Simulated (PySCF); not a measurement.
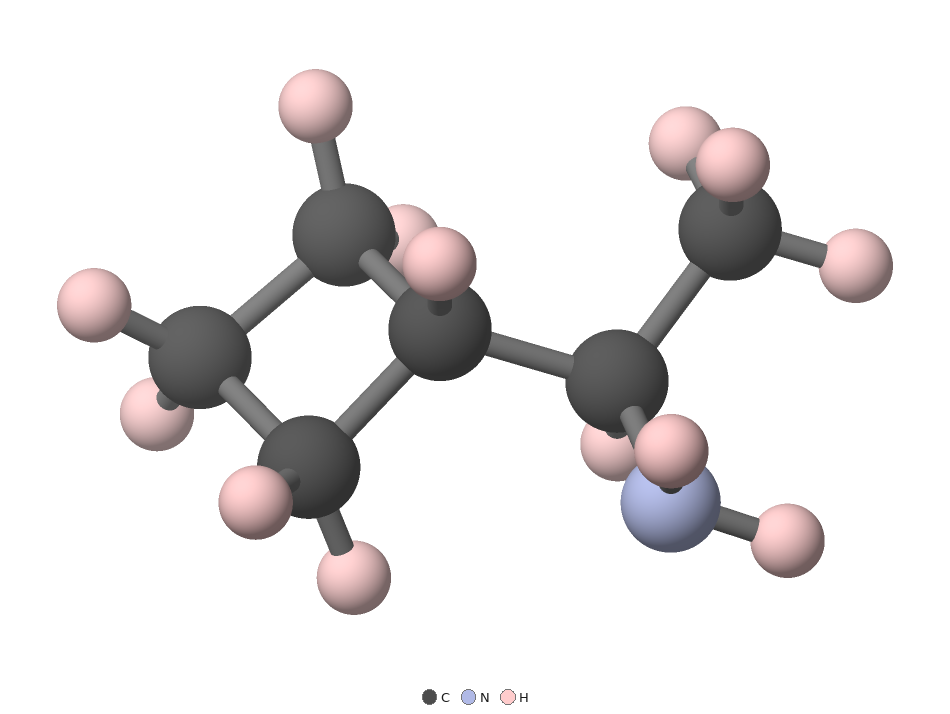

The computed structure is the end point of a GFN2-xTB optimisation. No frequency run is at hand to confirm it as a minimum. Properties computed with PBE0/def2-SVPD, gas phase (PySCF 2.14.0). Excitations: vertical, linear response.

Give the HOMO energy (Kohn–Sham orbital) at this level.

Answer. −6.79 eV.

Estimate the dipole moment.

Answer. 1.18 D.

Estimate the brightest of the 6 lowest singlets.

Answer. 7.97 eV.

Estimate the HOMO–LUMO gap.

Answer. 7.55 eV.

The TDDFT PBE0/def2-SVPD run behind this (20 atoms in its input) needed 1.9 min of wall time on one thread of AMD EPYC, with a peak memory of 0.95 GiB. The host was shared with other jobs, which can slow a run.
